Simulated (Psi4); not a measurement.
# CdHClO (SMILES [OH][Cd][Cl]): MP3/def2-TZVP (core potential)

Aim: the vertical singlet–triplet gap of CdHClO at MP3/def2-TZVP (core potential), from 2 runs. 

The results are computed with Psi4 1.11.

3 further runs of the same task are left out: 1 that didn't finish, 2 set aside as unsound or not needed.

## 1. Starting point

CdHClO has 4 atoms, charge 0, and is taken as a singlet. SMILES: `[OH][Cd][Cl]`. The shape is that of a PBE0-D4/def2-TZVP optimisation.

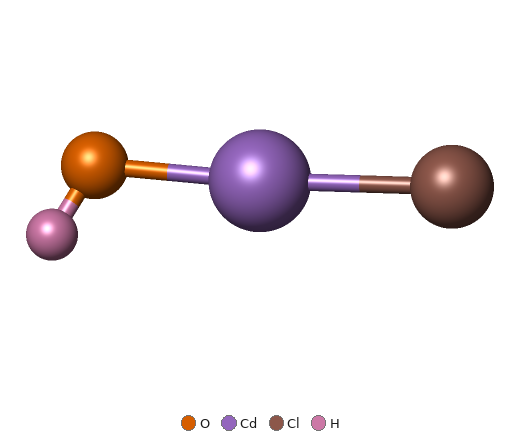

The structure, seen from a chosen angle (oxygen orange, cadmium purple, chlorine brown, hydrogen pink).

## 2. The energy at MP3/def2-TZVP (core potential)

The input, input.json:

```json
{
 "schema_name": "qcschema_input",
 "schema_version": 1,
 "molecule": {
  "schema_name": "qcschema_molecule",
  "schema_version": 2,
  "symbols": ["O", "Cd", "Cl", "H"],
  "geometry": [-1.78144482, 1.43959336, -1.5021433, 0.97075231, -0.24925488, 0.31274967, 4.32180365, -2.02465257, 2.2873245, -3.40623134, 0.72017463, -1.13610335],
  "molecular_charge": 0,
  "molecular_multiplicity": 1,
  "fix_symmetry": "c1",
  "fix_com": true,
  "fix_orientation": true
 },
 "driver": "energy",
 "model": {
  "method": "mp3",
  "basis": "def2-TZVP"
 },
 "keywords": {
  "reference": "rhf",
  "puream": true,
  "e_convergence": 1e-09,
  "d_convergence": 1e-08,
  "scf_type": "pk",
  "num_frozen_docc": 6,
  "mp_type": "conv"
 }
}
```

The run is started by

```sh
$ psi4 --qcschema input.json -n 1 --memory 1600MB
```

stdout:

```text
Psi4 1.11 release

   => Loading Basis Set <=

    Name: DEF2-TZVP
    Role: ORBITAL
    Keyword: BASIS

    !!!  WARNING: ECP capability is in beta. Please check occupations closely.  !!!

         ---------------------------------------------------------
                                   SCF
                              RHF Reference
                        1 Threads,   1525 MiB Core
         ---------------------------------------------------------

  ==> Geometry <==

    Molecular point group: c1
    Full point group: C1

    Geometry (in Bohr), charge = 0, multiplicity = 1:

       Center              X                  Y                   Z               Mass
    ------------   -----------------  -----------------  -----------------  -----------------
         O           -1.781444820000     1.439593360000    -1.502143300000    15.994914619570
         CD           0.970752310000    -0.249254880000     0.312749670000   113.903365090000
         CL           4.321803650000    -2.024652570000     2.287324500000    34.968852682000
         H           -3.406231340000     0.720174630000    -1.136103350000     1.007825032230

  Running in c1 symmetry.

  Rotational constants: A =      4.18140  B =      0.04918  C =      0.04861 [cm^-1]
  Rotational constants: A = 125355.09959  B =   1474.29597  C =   1457.19884 [MHz]
  Nuclear repulsion =  150.335920129252514

  Charge       = 0
  Multiplicity = 1
  Electrons    = 46
  Nalpha       = 23
  Nbeta        = 23

  ==> Algorithm <==

  SCF Algorithm Type is PK.
  DIIS enabled.
  MOM disabled.
  Fractional occupation disabled.
  Guess Type is SAD.
  Energy threshold   = 1.00e-09
  Density threshold  = 1.00e-08
  Integral threshold = 1.00e-12

  ==> Primary Basis <==

  Basis Set: DEF2-TZVP
    Blend: DEF2-TZVP
    Number of shells: 42
    Number of basis functions: 114
    Number of Cartesian functions: 130
    Spherical Harmonics?: true
    Max angular momentum: 3

  Core potential: DEF2-TZVP
    Number of shells: 4
    Number of ECP primitives: 14
    Number of ECP core electrons: 28
    Max angular momentum: 3

  ==> Integral Setup <==

  Using in-core PK algorithm.
   Calculation information:
      Number of atoms:                   4
      Number of AO shells:              42
      Number of primitives:             74
      Number of atomic orbitals:       130
      Number of basis functions:       114

      Integral cutoff                 1.00e-12
      Number of threads:                 1

  Performing in-core PK
  Using 42974580 doubles for integral storage.
  We computed 315486 shell quartets total.
  Whereas there are 408156 unique shell quartets.

  ==> DiskJK: Disk-Based J/K Matrices <==

    J tasked:                  Yes
    K tasked:                  Yes
    wK tasked:                  No
    Memory [MiB]:             1144
    Schwarz Cutoff:          1E-12

  Minimum eigenvalue in the overlap matrix is 6.1865248932E-03.
  Reciprocal condition number of the overlap matrix is 1.2419029964E-03.
    Using symmetric orthogonalization.

  ==> Pre-Iterations <==

  SCF Guess: Superposition of Atomic Densities via on-the-fly atomic UHF (no occupation information).

   -------------------------
    Irrep   Nso     Nmo
   -------------------------
     A        114     114
   -------------------------
    Total     114     114
   -------------------------

  ==> Iterations <==

                        Total Energy        Delta E     RMS |[F,P]|

   @RHF iter SAD:  -700.47307961737567   -7.00473e+02   0.00000e+00
   @RHF iter   1:  -701.71571559716972   -1.24264e+00   5.80325e-03 DIIS/ADIIS
   @RHF iter   2:  -701.80528818876496   -8.95726e-02   4.72187e-03 DIIS/ADIIS
   @RHF iter   3:  -701.90391925784434   -9.86311e-02   4.65582e-04 DIIS/ADIIS
   @RHF iter   4:  -701.90565707512224   -1.73782e-03   1.79403e-04 DIIS/ADIIS
   @RHF iter   5:  -701.90614816243283   -4.91087e-04   5.28441e-05 DIIS
   @RHF iter   6:  -701.90620531886714   -5.71564e-05   1.50970e-05 DIIS
   @RHF iter   7:  -701.90620895047266   -3.63161e-06   7.08866e-06 DIIS
   @RHF iter   8:  -701.90620969311669   -7.42644e-07   2.00597e-06 DIIS
   @RHF iter   9:  -701.90620977461299   -8.14963e-08   5.46302e-07 DIIS
   @RHF iter  10:  -701.90620978182608   -7.21309e-09   1.34138e-07 DIIS
   @RHF iter  11:  -701.90620978221648   -3.90401e-10   4.08928e-08 DIIS
   @RHF iter  12:  -701.90620978225309   -3.66072e-11   1.31483e-08 DIIS
   @RHF iter  13:  -701.90620978225661   -3.52429e-12   4.02008e-09 DIIS
  Energy and wave function converged.

  ==> Post-Iterations <==

    Orbital Energies [Eh]
    ---------------------

    Doubly Occupied:

       1A   -104.801994     2A    -20.523805     3A    -10.530377
       4A     -7.997049     5A     -7.996100     6A     -7.996094
       7A     -4.875426     8A     -3.245902     9A     -3.245204
      10A     -3.241160    11A     -1.269772    12A     -1.054265
      13A     -0.803684    14A     -0.799290    15A     -0.797967
      16A     -0.797955    17A     -0.793989    18A     -0.601420
      19A     -0.482383    20A     -0.466543    21A     -0.466393
      22A     -0.442574    23A     -0.439728

    Virtual:

      24A      0.038609    25A      0.068609    26A      0.072070
      27A      0.148555    28A      0.221852    29A      0.243671
      30A      0.317420    31A      0.317430    32A      0.441393
      33A      0.531654    34A      0.534956    35A      0.547094
      36A      0.554695    37A      0.560634    38A      0.566473
      39A      0.580194    40A      0.623715    41A      0.673295
      42A      0.685728    43A      0.689820    44A      0.700284
      45A      0.771419    46A      0.822050    47A      0.858993
      48A      0.910719    49A      0.943798    50A      1.072235
      51A      1.269040    52A      1.542504    53A      1.651963
      54A      1.795480    55A      1.863423    56A      1.909421
      57A      2.116054    58A      2.116110    59A      2.147811
      60A      2.153841    61A      2.174950    62A      2.198536
      63A      2.198769    64A      2.263956    65A      2.392942
      66A      2.394232    67A      2.422324    68A      2.423881
      69A      2.434643    70A      2.434643    71A      2.455355
      72A      2.474493    73A      2.506637    74A      2.551301
      75A      2.577243    76A      2.579823    77A      2.691065
      78A      2.723055    79A      2.728739    80A      2.828202
      81A      2.872601    82A      2.927674    83A      3.027864
      84A      3.057799    85A      3.060703    86A      3.060787
      87A      3.067297    88A      3.067863    89A      3.086721
      90A      3.118396    91A      3.136246    92A      3.280446
      93A      3.434077    94A      3.672470    95A      4.180218
      96A      5.588598    97A      5.607486    98A      5.622510
      99A      5.713038   100A      5.883789   101A      5.894851
     102A      6.703265   103A      6.842149   104A      6.910901
     105A      6.920512   106A      7.189493   107A      7.485374
     108A     11.498574   109A     11.500065   110A     11.657884
     111A     25.382554   112A     36.390353   113A     44.809760
     114A    115.485047

    Final Occupation by Irrep:
              A
    DOCC [    23 ]
    NA   [    23 ]
    NB   [    23 ]

  @RHF Final Energy:  -701.90620978225661

   => Energetics <=

    Nuclear Repulsion Energy =            150.3359201292525142
    One-Electron Energy =               -1337.1461140186809189
    Two-Electron Energy =                 484.9039841071717092
    Total Energy =                       -701.9062097822566102

Computation Completed

Properties will be evaluated at   0.000000,   0.000000,   0.000000 [a0]

Properties computed using the SCF density matrix

 Multipole Moments:

 ------------------------------------------------------------------------------------
     Multipole            Electronic (a.u.)      Nuclear  (a.u.)        Total (a.u.)
 ------------------------------------------------------------------------------------

 L = 1.  Multiply by 2.5417464519 to convert [e a0] to [Debye]
 Dipole X            :        -75.9257309           75.2279183           -0.6978125
 Dipole Y            :         26.9294368          -27.1672698           -0.2378330
 Dipole Z            :        -31.8886566           31.9862601            0.0976036
 Magnitude           :                                                    0.7436621

 ------------------------------------------------------------------------------------

	total time  =          3 seconds =       0.05 minutes
 MINTS: Wrapper to libmints.

   Calculation information:
      Number of threads:                 1
      Number of atoms:                   4
      Number of AO shells:              42
      Number of SO shells:              42
      Number of primitives:             74
      Number of atomic orbitals:       130
      Number of basis functions:       114

      Number of irreps:                  1
      Integral cutoff                 1.00e-12
      Number of functions per irrep: [ 114 ]

 OEINTS: Overlap, kinetic, potential, dipole, and quadrupole integrals
         stored in file 35.

      Computing two-electron integrals...done
      Computed 16172964 non-zero two-electron integrals.
        Stored in file 33.

  Module OCC Options:
  ----------------------------------------------------------------------------
  ACTIVE                        => (empty)
  BASIS_RELATIVISTIC            => (empty)
  BENCH                         => (empty)
  CACHELEVEL                    => (empty)
  CCL_ENERGY                    => (empty)
  CC_MAXITER                    => (empty)
  CC_TYPE                       => (empty)
  CEPA_OS_SCALE                 => (empty)
  CEPA_SOS_SCALE                => (empty)
  CEPA_SS_SCALE                 => (empty)
  CEPA_TYPE                     => (empty)
  CI_TYPE                       => (empty)
  CUBEPROP_BASIS_FUNCTIONS      => (empty)
  CUBEPROP_FILEPATH             => (empty)
  CUBEPROP_ISOCONTOUR_THRESHOLD => (empty)
  CUBEPROP_ORBITALS             => (empty)
  CUBEPROP_TASKS                => (empty)
  CUBIC_BASIS_TOLERANCE         => (empty)
  CUBIC_BLOCK_MAX_POINTS        => (empty)
  CUBIC_GRID_OVERAGE            => (empty)
  CUBIC_GRID_SPACING            => (empty)
  CUTOFF                        => (empty)
  DDX                           => (empty)
  DEBUG                         => (empty)
  DERTYPE                       => (empty)
  DF_BASIS_CC                   => (empty)
  DIE_IF_NOT_CONVERGED          => (empty)
  DIIS_MAX_VECS                 => (empty)
  DIIS_MIN_VECS                 => (empty)
  DKH_ORDER                     => (empty)
  DOCC                          => (empty)
  DO_DIIS                       => (empty)
  DO_LEVEL_SHIFT                => (empty)
  DO_SCS                        => (empty)
  DO_SOS                        => (empty)
  E3_SCALE                      => (empty)
  EA_POLES                      => (empty)
  EKT_EA                        => (empty)
  EKT_IP                        => (empty)
  EP_EA_POLES                   => (empty)
  EP_IP_POLES                   => (empty)
  EP_MAXITER                    => (empty)
  EXTERNAL_POTENTIAL_SYMMETRY   => (empty)
  E_CONVERGENCE                 => 1e-09           !
  FREEZE_CORE                   => (empty)
  FREEZE_CORE_POLICY            => (empty)
  FROZEN_DOCC                   => (empty)
  FROZEN_UOCC                   => (empty)
  INTEGRAL_PACKAGE              => (empty)
  IP_POLES                      => (empty)
  LEVEL_SHIFT                   => (empty)
  LITERAL_CFOUR                 => (empty)
  LS_THC_BASIS_TOLERANCE        => (empty)
  LS_THC_DF                     => (empty)
  LS_THC_PRUNING_SCHEME         => (empty)
  LS_THC_RADIAL_POINTS          => (empty)
  LS_THC_SPHERICAL_POINTS       => (empty)
  LS_THC_S_EPSILON              => (empty)
  LS_THC_WEIGHTS_TOLERANCE      => (empty)
  MAT_NUM_COLUMN_PRINT          => (empty)
  MAX_MOGRAD_CONVERGENCE        => (empty)
  MAX_RADIAL_MOMENT             => (empty)
  MBIS_D_CONVERGENCE            => (empty)
  MBIS_MAXITER                  => (empty)
  MBIS_PRUNING_SCHEME           => (empty)
  MBIS_RADIAL_POINTS            => (empty)
  MBIS_SPHERICAL_POINTS         => (empty)
  MOGRAD_DAMPING                => (empty)
  MOLDEN_WITH_VIRTUAL           => (empty)
  MO_MAXITER                    => (empty)
  MO_READ                       => (empty)
  MO_STEP_MAX                   => (empty)
  MO_WRITE                      => (empty)
  MP2_OS_SCALE                  => (empty)
  MP2_SOS_SCALE                 => (empty)
  MP2_SOS_SCALE2                => (empty)
  MP2_SS_SCALE                  => (empty)
  MP2_TYPE                      => (empty)
  MP_TYPE                       => CONV            !
  NAT_ORBS                      => (empty)
  NUM_FROZEN_DOCC               => 6               !
  NUM_FROZEN_UOCC               => (empty)
  NUM_GPUS                      => (empty)
  OCC_ORBS_PRINT                => (empty)
  OEPROP                        => (empty)
  OPT_METHOD                    => (empty)
  ORBITAL_OPTIMIZER_PACKAGE     => (empty)
  ORB_OPT                       => FALSE           !
  ORB_RESP_SOLVER               => (empty)
  ORTH_TYPE                     => (empty)
  OS_SCALE                      => (empty)
  PARENT_SYMMETRY               => (empty)
  PCG_BETA_TYPE                 => (empty)
  PCG_CONVERGENCE               => (empty)
  PCG_MAXITER                   => (empty)
  PCM                           => (empty)
  PE                            => (empty)
  PRINT                         => (empty)
  PRINT_NOONS                   => (empty)
  PROPERTIES                    => (empty)
  PROPERTIES_ORIGIN             => (empty)
  PUREAM                        => TRUE            !
  QC_MODULE                     => (empty)
  RAS1                          => (empty)
  RAS2                          => (empty)
  RAS3                          => (empty)
  RAS4                          => (empty)
  RELATIVISTIC                  => (empty)
  RELAXED                       => (empty)
  REMP_A                        => (empty)
  RESTRICTED_DOCC               => (empty)
  RESTRICTED_UOCC               => (empty)
  RMS_MOGRAD_CONVERGENCE        => (empty)
  R_CONVERGENCE                 => (empty)
  SCF_TYPE                      => PK              !
  SCREENING                     => (empty)
  SCS_TYPE                      => (empty)
  SOCC                          => (empty)
  SOS_TYPE                      => (empty)
  SPIN_SCALE_TYPE               => NONE            !
  SS_SCALE                      => (empty)
  SYMMETRIZE                    => (empty)
  TPDM_ABCD_TYPE                => (empty)
  WFN                           => (empty)
  WFN_TYPE                      => OMP3            !
  WRITER_FILE_LABEL             => (empty)
  ZORA_BASIS_TOLERANCE          => (empty)
  ZORA_NR_DEBUG                 => (empty)
  ZORA_PRUNING_SCHEME           => (empty)
  ZORA_RADIAL_POINTS            => (empty)
  ZORA_SPHERICAL_POINTS         => (empty)

 ==============================================================================
 ==============================================================================
 ==============================================================================

                             MP3

 ==============================================================================
 ==============================================================================
 ==============================================================================

	MO spaces per irreps...

	IRREP   FC    OCC   VIR  FV
	==============================
	   A     6    17    91    0
	==============================

	Computing MP2 energy using SCF MOs (Canonical MP2)...
	==============================================================================
	Nuclear Repulsion Energy (a.u.)    :   150.33592012925251
	SCF Energy (a.u.)                  :  -701.90620978225661
	REF Energy (a.u.)                  :  -701.90620978225661
	Alpha-Alpha Contribution (a.u.)    :    -0.14270049487242
	Alpha-Beta Contribution (a.u.)     :    -0.64908181183504
	Beta-Beta Contribution (a.u.)      :    -0.14270049487242
	Scaled_SS Correlation Energy (a.u.):    -0.09513366324828
	Scaled_OS Correlation Energy (a.u.):    -0.77889817420204
	SCS-MP2 Total Energy (a.u.)        :  -702.78024161970700
	SOS-MP2 Total Energy (a.u.)        :  -702.75001613764221
	SCSN-MP2 Total Energy (a.u.)       :  -702.40851552420759
	SCS-MP2-VDW Total Energy (a.u.)    :  -702.87973499627776
	SOS-PI-MP2 Total Energy (a.u.)     :  -702.81492431882566
	MP2 Correlation Energy (a.u.)      :    -0.93448280157987
	MP2 Total Energy (a.u.)            :  -702.84069258383647
	==============================================================================

	Computing MP3 energy using SCF MOs (Canonical MP3)...
	==============================================================================
	Nuclear Repulsion Energy (a.u.)    :   150.33592012925251
	SCF Energy (a.u.)                  :  -701.90620978225661
	REF Energy (a.u.)                  :  -701.90620978225661
	Alpha-Alpha Contribution (a.u.)    :    -0.12771724552671
	Alpha-Beta Contribution (a.u.)     :    -0.65864669842137
	Beta-Beta Contribution (a.u.)      :    -0.12771724552671
	MP2.5 Correlation Energy (a.u.)    :    -0.92428199552734
	MP2.5 Total Energy (a.u.)          :  -702.83049177778389
	SCS-MP3 Total Energy (a.u.)        :  -702.77514121668071
	3rd Order Energy (a.u.)            :     0.02040161210505
	MP3 Correlation Energy (a.u.)      :    -0.91408118947479
	MP3 Total Energy (a.u.)            :  -702.82029097173142
	==============================================================================

	total time  =         17 seconds =       0.28 minutes

    Psi4 run time: 0:00:22.10
```

The result, in JSON:

```text
{
 "driver": "energy",
 "model": {
  "method": "mp3",
  "basis": "def2-TZVP"
 },
 "success": true,
 "return_result": -702.8202909717314,
 "properties": {
  "calcinfo_nbasis": 114,
  "calcinfo_nmo": 114,
  "calcinfo_nalpha": 23,
  "calcinfo_nbeta": 23,
  "calcinfo_natom": 4,
  "nuclear_repulsion_energy": 150.33592012925251,
  "return_energy": -702.8202909717314,
  "scf_one_electron_energy": -1337.146114018681,
  "scf_two_electron_energy": 484.9039841071717,
  "scf_dipole_moment": [-0.6978125022467339, -0.23783297957653105, 0.09760356636640566],
  "scf_total_energy": -701.9062097822566,
  "scf_iterations": 13,
  "mp2_same_spin_correlation_energy": -0.285400989744831,
  "mp2_opposite_spin_correlation_energy": -0.6490818118350374,
  "mp2_singles_energy": 0.0,
  "mp2_doubles_energy": -0.9344828015798685,
  "mp2_correlation_energy": -0.9344828015798612,
  "mp2_total_energy": -702.8406925838365
 }
}
```

It took 23 s on 1 thread of AMD EPYC 7B13 (Zen 3), shared host; peak memory 1.3 GiB.

(Continued in part 2 of 2.)
